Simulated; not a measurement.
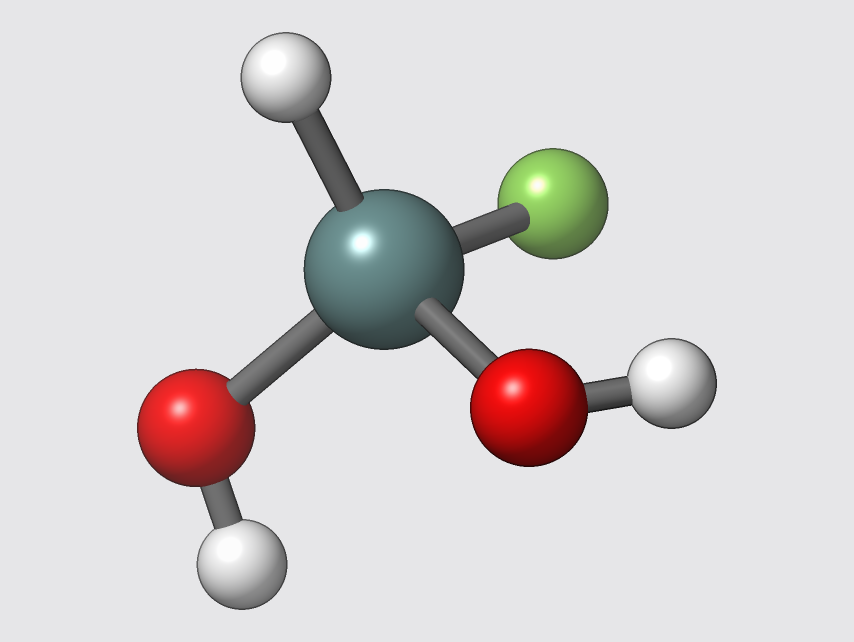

A ball-and-stick model of a molecule. Colours: oxygen red, germanium teal, fluorine green, hydrogen white.

Computed geometry: PBE0-D4/def2-TZVP optimisation.

> Give the formula.

FGeH₃O₂, 7 atoms: 1 fluorine, 1 germanium, 3 hydrogen and 2 oxygen.

> Give the symmetry (Schoenflies symbol).

C1.

> How many bonds of each kind are drawn?

2 Ge–O, 2 O–H, 1 F–Ge, 1 Ge–H.

More results for the same structure follow; atom numbers are the same in all pictures, views and colours differ.

**Shape**

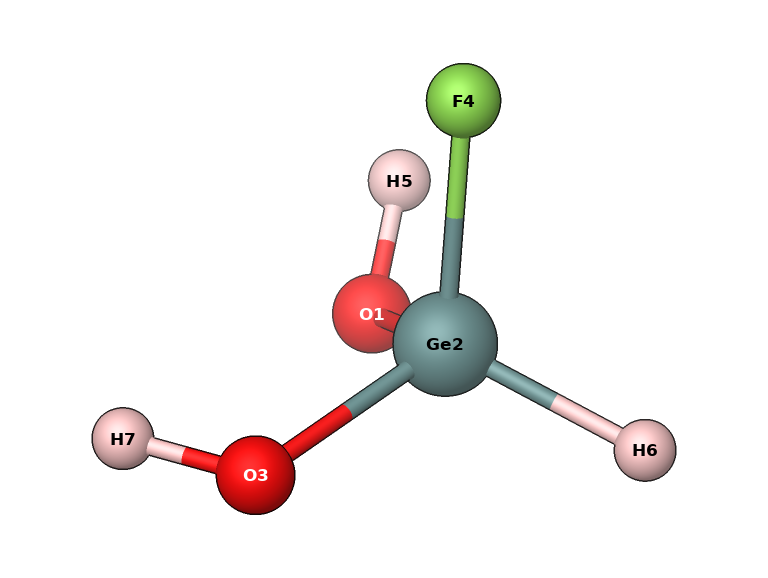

O1 lies behind Ge2. The molecule seen a little off the Ge2–O1 bond, Ge2 in front. Distant atoms are faded towards the background colour.

> What is the torsion angle F4–Ge2–O1–H5? The sign is positive where the front bond must turn clockwise to cover the back bond.

19°, synperiplanar.

**Charges**

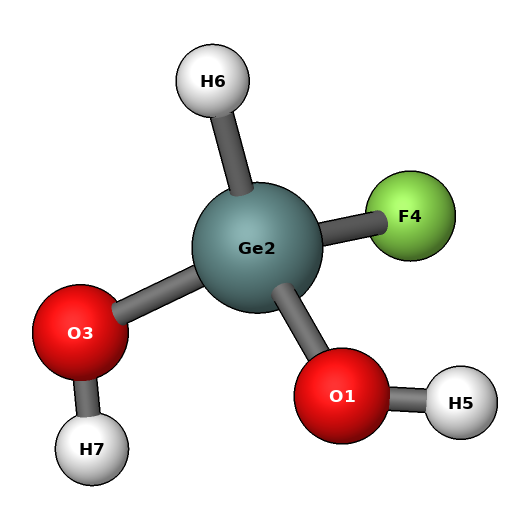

The questions are on Mulliken charges. Method: RKS r2SCAN-D4/def2-TZVPP.

List the Mulliken charges.

```
atom  value (e)
  O1      −0.44
 Ge2       0.84
  O3      −0.43
  F4      −0.38
  H5       0.21
  H6      −0.01
  H7       0.20
```

**Dipole moment**

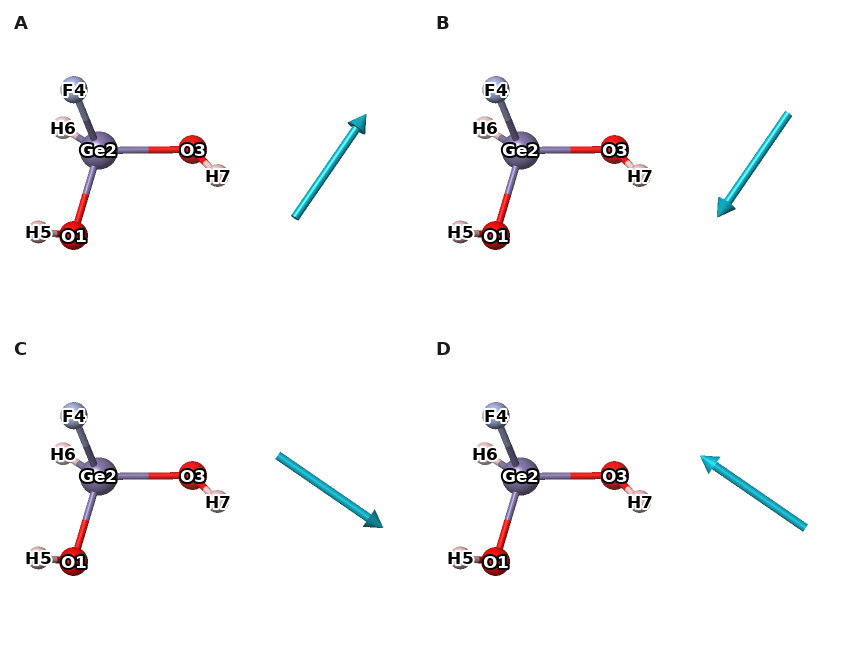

The same molecule four times, each with an arrow. Level of theory: RKS B3LYP-D4/def2-TZVPP.

> Which arrow points along the dipole moment, from the negative to the positive end?

B. The dipole moment is 1.11 D; it points from the side of O3 to the side of H5 (the outermost atoms at the two ends).

**Electronic properties**

Properties computed with RKS BLYP-D4/def2-TZVPP.

Predict the main results.

- HOMO energy (Kohn–Sham orbital): −7.58 eV
- LUMO energy (Kohn–Sham orbital): −0.95 eV
- HOMO–LUMO gap: 6.62 eV
- dispersion correction: −23.8 kJ/mol

**Vibrations**

Harmonic vibrations computed with RKS PBE0-D4/def2-TZVP at a stationary point of the same level.

> How many vibrational modes are there, and where do they lie?

15 modes: 136, 195, 228, 272, 303, 692, 705, 723, 742, 766, 916, 938, 2241, 3886, 3890 cm⁻¹.

Mulliken values depend strongly on the basis set and can even reverse the polarity of a bond.

Wall times with 7 atoms in the input: BLYP-D4/def2-TZVPP single point, 1.5 s; B3LYP-D4/def2-TZVPP single point, 2.9 s; r2SCAN-D4/def2-TZVPP single point, 2.9 s; PBE0-D4/def2-TZVP relaxation, 22 s; PBE0-D4/def2-TZVP vibrational analysis, 80 s. They ran on 2 threads (processor not recorded). This isn't a like-for-like benchmark. The program was a development build.
